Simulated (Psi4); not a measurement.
# Excited-state calculation of SbH3

- system: SbH3, SMILES [SbH3]
- method: TDA (CAM-B3LYP)/def2-SVP, RKS, core potentials def2 (Psi4 1.11)

The geometry comes from this level: PBE0-D4/def2-TZVP.

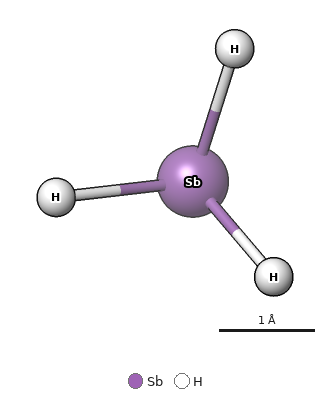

Fig. 1: The structure (ball-and-stick view, seen on its broad side). Sticks mark near contacts.

### Results in brief

- outcome: converged
- total energy: −242.002987 hartree
- basis functions: 41
- HOMO: −8.68 eV
- LUMO: 1.09 eV
- dipole moment: 0.21 D
- lowest excitation: 6.63 eV
- hardware: 1 thread of AMD EPYC (Zen 3), 192 GiB of memory available, shared host
- wall time: 17 s
- peak memory: 0.48 GiB

### Input (h3sb.dat)
```python
memory 1600 MB

molecule m {
  0 1
  Sb     0.456300    -0.309800    -0.464500
  H      0.843900     0.072200     1.153900
  H     -1.039100    -0.984400     0.008900
  H     -0.261000     1.221900    -0.698300
  units angstrom
  symmetry c1
}

set {
  basis                def2-SVP
  puream               true
  scf_type             pk
  dft_radial_points    99
  dft_spherical_points 590
  save_jk              true
}

from psi4.driver.procrouting.response.scf_response import tdscf_excitations
energy_value, wavefunction = energy("cam-b3lyp", return_wfn=True)
states = tdscf_excitations(wavefunction, states=4, tda=True)
```

Launched with:
```bash
psi4 -n 1 h3sb.dat h3sb.out
```

### The program's output
```
Psi4 1.11 release

   => Loading Basis Set <=

    Name: DEF2-SVP
    Role: ORBITAL
    Keyword: BASIS

    !!!  WARNING: ECP capability is in beta. Please check occupations closely.  !!!

         ---------------------------------------------------------
                                   SCF
                              RKS Reference
                        1 Threads,   1525 MiB Core
         ---------------------------------------------------------

  ==> Geometry <==

    Molecular point group: c1
    Full point group: C1

    Geometry (in Angstrom), charge = 0, multiplicity = 1:

       Center              X                  Y                   Z               Mass
    ------------   -----------------  -----------------  -----------------  -----------------
         SB           0.014842425017    -0.010076844468    -0.015109980649   120.903812000000
         H            0.402442425017     0.371923155532     1.603290019351     1.007825032230
         H           -1.480557574983    -0.684676844468     0.458290019351     1.007825032230
         H           -0.702457574983     1.521623155532    -0.248909980649     1.007825032230

  Running in c1 symmetry.

  Rotational constants: A =      2.93877  B =      2.93871  C =      2.80028 [cm^-1]
  Rotational constants: A =  88102.14835  B =  88100.20585  C =  83950.32650 [MHz]
  Nuclear repulsion =   22.034308890304267

  Charge       = 0
  Multiplicity = 1
  Electrons    = 26
  Nalpha       = 13
  Nbeta        = 13

  ==> Algorithm <==

  SCF Algorithm Type is PK.
  DIIS enabled.
  MOM disabled.
  Fractional occupation disabled.
  Guess Type is SAD.
  Energy threshold   = 1.00e-06
  Density threshold  = 1.00e-06
  Integral threshold = 1.00e-12

  ==> Primary Basis <==

  Basis Set: DEF2-SVP
    Blend: DEF2-SVP
    Number of shells: 19
    Number of basis functions: 41
    Number of Cartesian functions: 43
    Spherical Harmonics?: true
    Max angular momentum: 2

  Core potential: DEF2-SVP
    Number of shells: 4
    Number of ECP primitives: 18
    Number of ECP core electrons: 28
    Max angular momentum: 3

  ==> DFT Potential <==

   => LibXC <=

    Version 7.1.2

   => Composite Functional: CAM-B3LYP <=

    CAM-B3LYP Hyb-GGA Exchange-Correlation Functional

    Deriv               =              1
    GGA                 =           TRUE
    Meta                =          FALSE

    Exchange Hybrid     =           TRUE
    MP2 Hybrid          =          FALSE

   => Exchange Functionals <=

    0.3500         Becke 88 [omega = 0.3300]
    0.4600   Short-range recipe for B88 functional - erf [omega = 0.3300]

   => Exact (HF) Exchange <=

    0.4600            HF,LR [omega = 0.3300]
    0.1900               HF

   => Correlation Functionals <=

    0.1900   Vosko, Wilk & Nusair (VWN5)
    0.8100   Lee, Yang & Parr

   => LibXC Density Thresholds  <==

    XC_HYB_GGA_XC_CAM_B3LYP:  1.00E-14

   => Molecular Quadrature <=

    Radial Scheme          =       TREUTLER
    Pruning Scheme         =           NONE
    Nuclear Scheme         =       TREUTLER

    Blocking Scheme        =         OCTREE
    BS radius alpha        =              1
    Pruning alpha          =              1
    Radial Points          =             99
    Spherical Points       =            590
    Total Points           =         221391
    Total Blocks           =           1659
    Max Points             =            256
    Max Functions          =             41
    Weights Tolerance      =       1.00E-15

  ==> Integral Setup <==

  Using in-core PK algorithm.
   Calculation information:
      Number of atoms:                   4
      Number of AO shells:              19
      Number of primitives:             38
      Number of atomic orbitals:        43
      Number of basis functions:        41

      Integral cutoff                 1.00e-12
      Number of threads:                 1

  Performing in-core PK
  Using 1113273 doubles for integral storage.
  We computed 18145 shell quartets total.
  Whereas there are 18145 unique shell quartets.

  Computing range-separated integrals for PK
  We computed 18145 wK shell quartets total.
  Whereas there are 18145 wK unique shell quartets.

  ==> DiskJK: Disk-Based J/K Matrices <==

    J tasked:                  Yes
    K tasked:                  Yes
    wK tasked:                 Yes
    Omega:               3.300E-01
    Memory [MiB]:              887
    Schwarz Cutoff:          1E-12

  Cached 100.0% of DFT collocation blocks in 0.251 [GiB].

  Minimum eigenvalue in the overlap matrix is 1.4289484607E-02.
  Reciprocal condition number of the overlap matrix is 3.5991928054E-03.
    Using symmetric orthogonalization.

  ==> Pre-Iterations <==

  SCF Guess: Superposition of Atomic Densities via on-the-fly atomic UHF (no occupation information).

   -------------------------
    Irrep   Nso     Nmo
   -------------------------
     A         41      41
   -------------------------
    Total      41      41
   -------------------------

  ==> Iterations <==

                        Total Energy        Delta E     RMS |[F,P]|

   @RKS iter SAD:  -239.96093710063113   -2.39961e+02   0.00000e+00
   @RKS iter   1:  -241.95106253514624   -1.99013e+00   7.02169e-03 DIIS/ADIIS
   @RKS iter   2:  -241.99074872292928   -3.96862e-02   4.26383e-03 DIIS/ADIIS
   @RKS iter   3:  -242.00290193270268   -1.21532e-02   2.15725e-04 DIIS/ADIIS
   @RKS iter   4:  -242.00297881477434   -7.68821e-05   6.17335e-05 DIIS
   @RKS iter   5:  -242.00298668845349   -7.87368e-06   1.54701e-05 DIIS
   @RKS iter   6:  -242.00298733456168   -6.46108e-07   2.35131e-06 DIIS
   @RKS iter   7:  -242.00298734850355   -1.39419e-08   2.45021e-07 DIIS
  Energy and wave function converged.

  ==> Post-Iterations <==

   Electrons on quadrature grid:
      Ntotal   =   25.9999999065 ; deviation = -9.351e-08

    Orbital Energies [Eh]
    ---------------------

    Doubly Occupied:

       1A     -5.785450     2A     -4.015759     3A     -4.015759
       4A     -4.009749     5A     -1.371237     6A     -1.371237
       7A     -1.365988     8A     -1.365988     9A     -1.362576
      10A     -0.658314    11A     -0.399771    12A     -0.399764
      13A     -0.318910

    Virtual:

      14A      0.040093    15A      0.040100    16A      0.094529
      17A      0.304587    18A      0.304590    19A      0.322986
      20A      0.354551    21A      0.388216    22A      0.388217
      23A      0.407996    24A      0.488235    25A      0.488237
      26A      0.602599    27A      0.798717    28A      0.798737
      29A      1.443673    30A      1.481192    31A      1.481198
      32A      1.656045    33A      1.656048    34A      1.693952
      35A      1.958016    36A      1.979616    37A      1.979637
      38A     18.443731    39A     18.546749    40A     18.546789
      41A     54.415347

    Final Occupation by Irrep:
              A
    DOCC [    13 ]
    NA   [    13 ]
    NB   [    13 ]

  @RKS Final Energy:  -242.00298734850355

   => Energetics <=

    Nuclear Repulsion Energy =             22.0343088903042670
    One-Electron Energy =                -465.4418793950970326
    Two-Electron Energy =                 216.1108831331940223
    DFT Exchange-Correlation Energy =     -14.7062999769048144
    Empirical Dispersion Energy =           0.0000000000000000
    VV10 Nonlocal Energy =                  0.0000000000000000
    Total Energy =                       -242.0029873485035523

Computation Completed

Properties will be evaluated at   0.000000,   0.000000,   0.000000 [a0]

Properties computed using the SCF density matrix

 Multipole Moments:

 ------------------------------------------------------------------------------------
     Multipole            Electronic (a.u.)      Nuclear  (a.u.)        Total (a.u.)
 ------------------------------------------------------------------------------------

 L = 1.  Multiply by 2.5417464519 to convert [e a0] to [Debye]
 Dipole X            :          2.7730806           -2.7196881            0.0533925
 Dipole Y            :         -1.8826649            1.8464553           -0.0362096
 Dipole Z            :         -2.8230692            2.7687143           -0.0543549
 Magnitude           :                                                    0.0843585

 ------------------------------------------------------------------------------------

	total time  =          5 seconds =       0.08 minutes

******************************************************************************************
**********                               WARNING                                **********
**********       The names of excited state variables changed between 1.5       **********
**********     and 1.6. For a quick solution, remove the symmetry specifier     **********
**********   from the variable name. For full details, see 'Notes on Psivars'   **********
**********                        in the documentation.                         **********
******************************************************************************************

         ---------------------------------------------------------
                         TDSCF excitation energies
         ---------------------------------------------------------

  ==> Options <==

     Residual threshold  : 1.0000e-04
     Initial guess       : denominators
     Reference           : RHF
     Solver type         : TDA (Davidson)

  ==> Requested Excitations <==

      4 singlet states with A symmetry

  ==> Seeking the lowest 4 singlet states with A symmetry

                         Generalized Davidson Solver

  ==> Options <==

    Max number of iterations        = 60
    Eigenvector tolerance           = 1.0000e-04
    Max number of expansion vectors = 800

  => Iterations <=
                           Max[D[value]]     Max[|R|]   # vectors
  DavidsonSolver iter   1:   2.98863e-01  5.68239e-02     16
  DavidsonSolver iter   2:   5.22948e-03  8.44413e-03     20
  DavidsonSolver iter   3:   6.16438e-05  1.29334e-03     24
  DavidsonSolver iter   4:   6.42468e-07  1.86073e-04     28
  DavidsonSolver iter   5:   7.85521e-09  2.66449e-05     31      Converged

******************************************************************************************
**********                               WARNING                                **********
**********  Length-gauge rotatory strengths are **NOT** gauge-origin invariant  **********
******************************************************************************************

                                    Excitation Energy         Total Energy        Oscillator Strength             Rotatory Strength
     #   Sym: GS->ES (Trans)        au              eV              au          au (length)    au (velocity)    au (length)    au (velocity)
    ---- -------------------- --------------- --------------- --------------- --------------- --------------- --------------- ---------------
     1        A->A (1 A)       0.24360         6.62874        -241.75939       0.1264          0.0249          0.0000          0.0000
     2        A->A (1 A)       0.24361         6.62894        -241.75938       0.1264          0.0249         -0.0000         -0.0000
     3        A->A (1 A)       0.28593         7.78064        -241.71705       0.1282          0.1305         -0.0000         -0.0000
     4        A->A (1 A)       0.29770         8.10088        -241.70529       0.0000          0.0000          0.0000          0.0000

Contributing excitations
Only contributions with abs(coeff) > 1.00e-01 will be printed:

Excited State    1 (1 A):   0.24360 au   187.04 nm f = 0.1264
  Sums of squares: Xssq =  1.000000e+00
     11a  ->  14a    -0.191869 ( 3.681%)
     12a  ->  15a    -0.191863 ( 3.681%)
     13a  ->  14a    -0.951778 (90.588%)

Excited State    2 (1 A):   0.24361 au   187.03 nm f = 0.1264
  Sums of squares: Xssq =  1.000000e+00
     11a  ->  15a     0.191860 ( 3.681%)
     12a  ->  14a    -0.191897 ( 3.682%)
     13a  ->  15a    -0.951772 (90.587%)

Excited State    3 (1 A):   0.28593 au   159.35 nm f = 0.1282
  Sums of squares: Xssq =  1.000000e+00
     11a  ->  15a     0.169903 ( 2.887%)
     12a  ->  14a     0.169928 ( 2.888%)
     13a  ->  16a     0.969080 (93.912%)

Excited State    4 (1 A):   0.29770 au   153.05 nm f = 0.0000
  Sums of squares: Xssq =  1.000000e+00
     11a  ->  14a     0.704480 (49.629%)
     12a  ->  15a    -0.704502 (49.632%)

******************************************************************************************
**********                               WARNING                                **********
**********       The names of excited state variables changed between 1.5       **********
**********     and 1.6. For a quick solution, remove the symmetry specifier     **********
**********   from the variable name. For full details, see 'Notes on Psivars'   **********
**********                        in the documentation.                         **********
******************************************************************************************

    Psi4 run time: 0:00:15.65
```

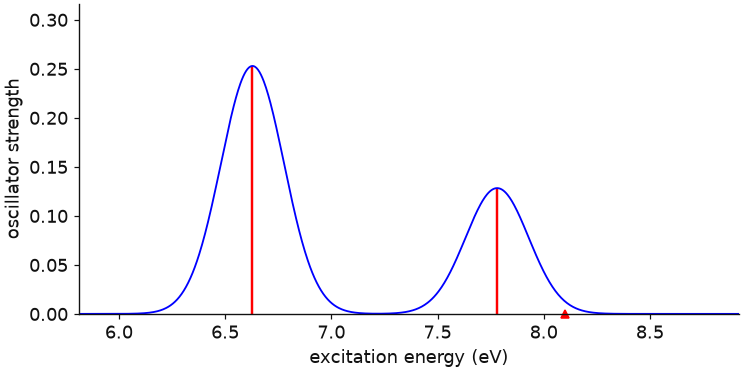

Fig. 2: Computed excitations as sticks (degenerate states added up, dark ones marked on the axis), with a Gaussian envelope of 0.35 eV full width at half maximum, scaled to the tallest. Of the 4 states the lowest lies at 6.63 eV (f = 0.126); the strongest line is at 6.63 eV, or 187 nm (f = 0.253, summed over 2 states that lie within 0.004 eV).

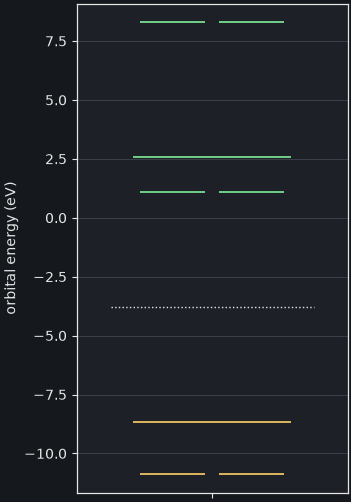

Fig. 3: Orbital energies near the frontier; the dotted line parts filled from empty levels, and levels within 0.02 eV of each other stand side by side. Highest filled −8.68 eV, lowest empty 1.09 eV, 9.77 eV apart.
